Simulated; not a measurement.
LaS: single-point calculation

LaS (2 atoms in the cell), computed with DFT, PBE, paw_fr, spin-orbit coupling.

The structure was built on a prototype by a generator; it need not be a known phase.

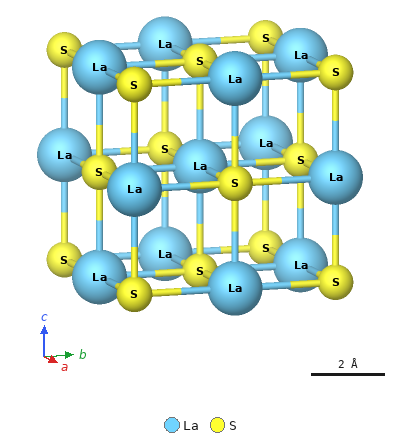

**Figure 1.** The structure as given in the input (ball-and-stick view of the cell 4 times as large as that of the calculation, set on its symmetry axes, seen slightly off an axis). An atom can appear more than once, as a periodic image. Near neighbours in the periodic cell (some may lie outside the picture): La has 6 S at 2.94 Å; S has 6 La at 2.94 Å.

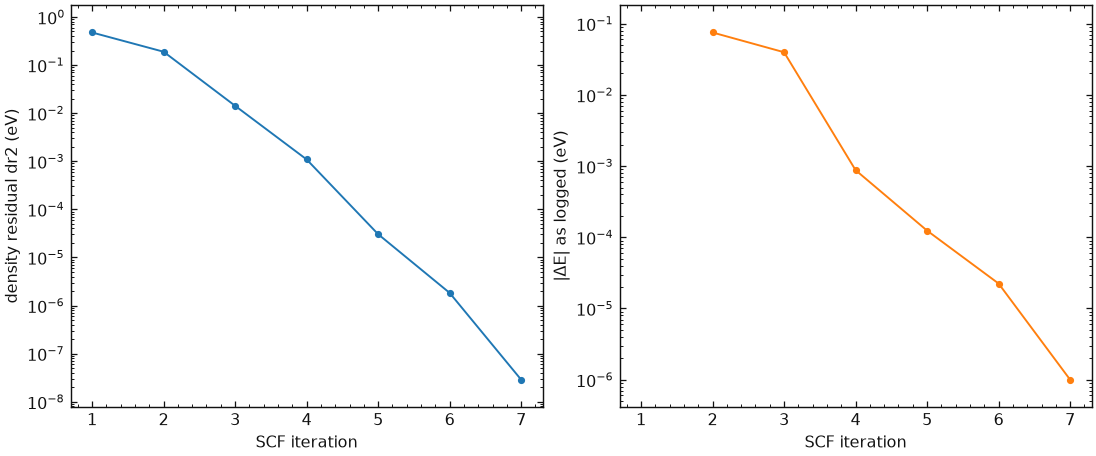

**Figure 2.** Convergence of the self-consistent field: density residual dr2 and size of the energy change against the SCF iteration. The residual falls at every step.

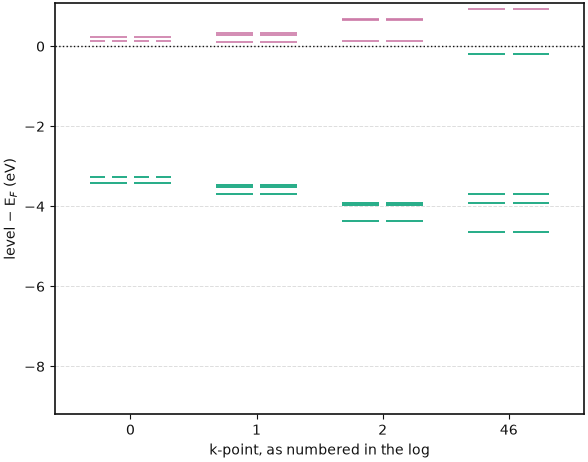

**Figure 3.** Kohn–Sham levels near the Fermi level (dotted) at the few k-points that the log prints; levels within 0.02 eV of each other stand side by side. The system is metallic on the full mesh.

These pictures come from the run below.

## Input file
```yaml
crystal:
  lattice:
    - [0.0, 2.9414250098, 2.9414250098]
    - [2.9414250098, 0.0, 2.9414250098]
    - [2.9414250098, 2.9414250098, 0.0]
  atoms:
    - { symbol: La, position: [0.5, 0.5, 0.5] }
    - { symbol: S, position: [0.0, 0.0, 0.0] }
basis:
  ecutwfc: 420
kpoints:
  mp_grid: { grid: [10, 10, 10] }
hamiltonian:
  xc: pbe
  pseudopotentials: { kind: paw_fr }
scf:
  occupations: { method: gaussian, width: 0.05 }
output:
  forces: true
  eigenvalues: true
  stress: true
magnetization:
  noncollinear: true
  spin_orbit: true
```

Launch command:
```bash
dft run input.yaml --threads 8 --pin off --max-ram 14336MiB --backend cpu --events-out ev --progress --plain --runs-dir out
```

## What the program printed
```
Engine: dft, x86_64-unknown-linux-gnu
Pseudopotentials: kind: paw_fr
Pseudopotential: La, paw_fr, valence charge 11, recommended cutoff 420 eV (normal), La.paw#standard-fr
Pseudopotential: S, paw_fr, valence charge 6, recommended cutoff 420 eV (normal), S.paw#standard-fr
Functional definition: PBE
  parameter kappa = 0.804
  parameter beta = 0.06672455060314922
  exchange = pbe_x(kappa = kappa, mu = beta*pi^2/3)
  correlation = pbe_c(beta = beta)
non-collinear run that drives no moment, with spin-orbit: no starting moment large enough to seed its density (crystal.atoms[].spin), no starting occupations that ask for one, no magnetisation constraint and no magnetic field, so the semilocal B_xc is pinned to zero
Crystal: 2 atoms, lattice volume = 50.898 Å³
Basis set: ecut = 420 eV, 965 PW (Γ), exchange–correlation on 60×60×60 points (8 copies of the dense FFT grid, shifted against one another)
Bands: 26, of which v1, the nominal top of the filled ones, is band 17 counted from 1 (16 counted from 0)
Symmetry: 48 space group operations + 48 with time reversal
Magnetic group: BNS 225.117 (UNI 1619), of the structure as read, at distance tolerance 3.7e-5 Å
k-points: 47 of 1000
Projection manifold: j_resolved (fully-relativistic pseudo-atomic orbitals)
Non-local potential: La, projectors of the file, l = 0: 3, l = 1: 4, l = 2: 4, l = 3: 6
Non-local potential: S, projectors of the file, l = 0: 2, l = 1: 4, l = 2: 4
PAW form: soft (Blöchl's): semilocal exchange-correlation on the pseudo side does not see the compensation charge
PAW one-centre angular grid: La, 590 points (default); XC on 64 Gauss nodes
PAW one-centre angular grid: S, 110 points (default); XC on 64 Gauss nodes
Initial density: superposition of atomic densities (chi_scale 0.1, normalization cell, long waves kept (reshape's long-wave potential 0.00 eV rms))
Initial wavefunctions: pseudopotential atomic-orbital guess
Functional: x = pbe(κ = 0.804, μ = 0.2195149727645171), c = pbe(β = 0.06672455060314922)
SCF iter   1: F=—  HF=-7161.933861 eV  |F-HF|=—  |Δ(HF+E_count)|=         —  Δρ=2.45e-2  dr2=4.75e-1  dr2_m=0.00e0 (ungated)  ethr=3.10e-3  |M|=0.00e0 ∫|m|=0.00e0 μB  |m|>n=0.0e0 m-floor=0.0e0 τ_xc=0.0e0  β_m=0.30  ⟨swp⟩=4.9  Hψ=3269  notcnv=0
preconditioner: auto → Kerker (q_TF=auto, 2.273 Å⁻¹)  [metal: Δε(μ)=0.048 eV  Ē_g=11.265 eV  σ=0.050 eV  W_gap=0.43  n_scr=14 (ndim 8)  ℏωp=20.2 eV  f_vac=0.000  D(μ)=0.81/eV (n_scr^D=0)]
spin=Noncollinear: Kerker preconditioning applied to the charge; magnetization (m_x, m_y, m_z) channels mix plain (no charge-response kernel on spin).
SCF iter   2: F=—  HF=-7161.858693 eV  |F-HF|=—  |Δ(HF+E_count)|=   7.52e-2  Δρ=1.64e-2  dr2=1.89e-1  dr2_m=0.00e0 (ungated)  ethr=2.79e-3  |M|=0.00e0 ∫|m|=0.00e0 μB  |m|>n=0.0e0 m-floor=0.0e0 τ_xc=0.0e0  β_m=0.54  ⟨swp⟩=2.9  Hψ=1025  notcnv=0  defer=138
SCF iter   3: F=—  HF=-7161.819025 eV  |F-HF|=—  |Δ(HF+E_count)|=   3.97e-2  Δρ=4.98e-3  dr2=1.42e-2  dr2_m=0.00e0 (ungated)  ethr=1.11e-3  |M|=0.00e0 ∫|m|=0.00e0 μB  |m|>n=0.0e0 m-floor=0.0e0 τ_xc=0.0e0  β_m=0.75  ⟨swp⟩=3.5  Hψ=1022  notcnv=0  defer=140
SCF iter   4: F=—  HF=-7161.818148 eV  |F-HF|=—  |Δ(HF+E_count)|=   8.77e-4  Δρ=1.19e-3  dr2=1.09e-3  dr2_m=0.00e0 (ungated)  ethr=8.34e-5  |M|=0.00e0 ∫|m|=0.00e0 μB  |m|>n=0.0e0 m-floor=0.0e0 τ_xc=0.0e0  β_m=0.88  ⟨swp⟩=3.4  Hψ=1119  notcnv=0  defer=140
SCF iter   5: F=—  HF=-7161.818272 eV  |F-HF|=—  |Δ(HF+E_count)|=   1.24e-4  Δρ=2.57e-4  dr2=3.04e-5  dr2_m=0.00e0 (ungated)  ethr=6.44e-6  |M|=0.00e0 ∫|m|=0.00e0 μB  |m|>n=0.0e0 m-floor=0.0e0 τ_xc=0.0e0  β_m=0.94  ⟨swp⟩=2.1  Hψ=846  notcnv=0  defer=140
SCF iter   6: F=—  HF=-7161.818294 eV  |F-HF|=—  |Δ(HF+E_count)|=   2.24e-5  Δρ=6.12e-5  dr2=1.83e-6  dr2_m=0.00e0 (ungated)  ethr=1.79e-7  |M|=0.00e0 ∫|m|=0.00e0 μB  |m|>n=0.0e0 m-floor=0.0e0 τ_xc=0.0e0  β_m=0.97  ⟨swp⟩=2.4  Hψ=989  notcnv=0  defer=138
SCF iter   7: F=-7161.818295 eV  HF=-7161.818295 eV  |F-HF|=1.96e-8  |Δ(HF+E_count)|=   1.00e-6  Δρ=9.24e-6  dr2=2.87e-8  dr2_m=0.00e0 (ungated)  ethr=5.88e-10  |M|=0.00e0 ∫|m|=0.00e0 μB  |m|>n=0.0e0 m-floor=0.0e0 τ_xc=0.0e0  ⟨swp⟩=11.5  Hψ=4026  notcnv=0
SCF 1 converged in 7 iterations: F = -7161.818295 eV  dr2 = 2.87e-8
  greatest PAW one-centre occupation: 0.971 electrons in one spin orbital (limit 2), on the La atom at site 0 (counted from 0), in its partial waves of l = 0
SCF converged after 7 iterations
Magnetization: |M| = 0.0000 μB,  M = (+0.0000, +0.0000, +0.0000) μB
Absolute magnetization: 0.0000 μB (∫|m|)
  site 0: m = (+0.0000, +0.0000, +0.0000) μB, |m| = 0.0000 μB  (R = 1.21 Å)
  site 1: m = (+0.0000, +0.0000, +0.0000) μB, |m| = 0.0000 μB  (R = 1.21 Å)
Free energy (F): -7161.818295 eV
Harris-Foulkes:  -7161.818295 eV  (|F-HF|=1.96e-8)
Internal energy: -7161.817611 eV  (E = F + TS)
E sigma→0 (E₀):  -7161.817953 eV
Entropy (-TS):   -0.000684 eV (-0.342 meV/atom)
Fermi energy:    11.603698 eV
--- Per-component energies (eV) ---
  E_band       = -24.534234
  E_kinetic    = 300.622960
  E_local      = -396.122514  (includes V_loc(G=0)·N_el)
  E_nonlocal   = 124.571698
  E_hartree    = 126.357420
  E_xc         = -237.558882
  E_vxc        = -236.550210  (∫ρ·V_xc dr)
  E_paw        = -6022.673904  (= ΣΔE_a)
  E_vpaw       = -69.772859  (= ΣTr[D̂ρ^β])
  E_aug_tail   = 0.000001  (compensation charges beyond the density's cutoff)
  E_ewald      = -1057.014390
  E_smearing   = -0.000684  (= −TS)
  E_closure    = 0.000000  (closes the sum)
  Σ components = -7161.818295   (vs F -7161.818295, Δ=0.00e0)
--- Forces (eV/Å), atoms counted from 1 ---
  atom   1  La    -0.00000000     0.00000000    -0.00000000
  atom   2  S      0.00000000    -0.00000000     0.00000000
  max |Σ_I F_I| component: 3.99e-30 eV/Å
--- Stress (GPa, compression-positive) ---
       -0.038283       0.000000       0.000000
        0.000000      -0.038283      -0.000000
       -0.000000       0.000000      -0.038283
  P = ⅓ Tr σ = -0.0383 GPa (-0.383 kbar)
--- Band table (eV; the first three rows and the last of 47) ---
  k-point 0: bands = ["-21.5191", "-21.5191", "-6.7823", "-6.7823", "-4.3189", "-4.3189", "-4.3189", "-4.3189", "-2.3349", "-2.3349", "8.1879", "8.1879", "8.3410", "8.3410", "8.3410", "8.3410", "11.7391", "11.7391", "11.7391", "11.7391", "11.8292", "11.8292", "12.7305", "12.7305", "12.7305", "12.7305"]
  k-point 1: bands = ["-21.5123", "-21.5123", "-6.8158", "-6.8158", "-4.4622", "-4.4622", "-4.3246", "-4.3246", "-2.1391", "-2.1391", "7.9233", "7.9233", "8.0783", "8.0783", "8.1352", "8.1352", "11.7084", "11.7084", "11.8818", "11.8818", "11.9408", "11.9408", "12.9172", "12.9172", "12.9316", "12.9316"]
  k-point 2: bands = ["-21.4945", "-21.4945", "-6.9076", "-6.9076", "-4.7439", "-4.7439", "-4.3393", "-4.3393", "-1.7127", "-1.7127", "7.2341", "7.2341", "7.6346", "7.6346", "7.6924", "7.6924", "11.7314", "11.7314", "12.2477", "12.2477", "12.2923", "12.2923", "13.1479", "13.1479", "13.1874", "13.1874"]
  k-point 46: bands = ["-21.4251", "-21.4251", "-7.1110", "-7.1110", "-4.9033", "-4.9033", "-4.8188", "-4.8188", "-1.7140", "-1.7140", "6.9739", "6.9739", "7.6952", "7.6952", "7.9119", "7.9119", "11.4066", "11.4066", "12.5359", "12.5359", "13.1344", "13.1344", "13.3014", "13.3014", "13.3621", "13.3621"]
```

## Results in brief

```tsv
quantity	value
outcome	converged
space group (tolerance 0.01 Å)	Fm-3m (225)
electrons treated	17
free energy	−7161.8183 eV
Fermi energy	11.604 eV
gap on the k-point mesh	none (metallic)
net moment of the cell	0.00 μB
integrated absolute moment	0.00 μB
pressure	−0.04 GPa
largest force (length of the vector)	under 0.001 eV/Å
hardware	8 threads of AMD EPYC (Zen 3), 32 GiB of memory available, shared host
wall time	2.2 s (CPU time 13 s)
peak memory	0.7 GiB
```

Settings chosen away from the usual ones: hamiltonian.pseudopotentials set to {"kind": "paw_fr"}; magnetization set to {"noncollinear": true, "spin_orbit": true}.
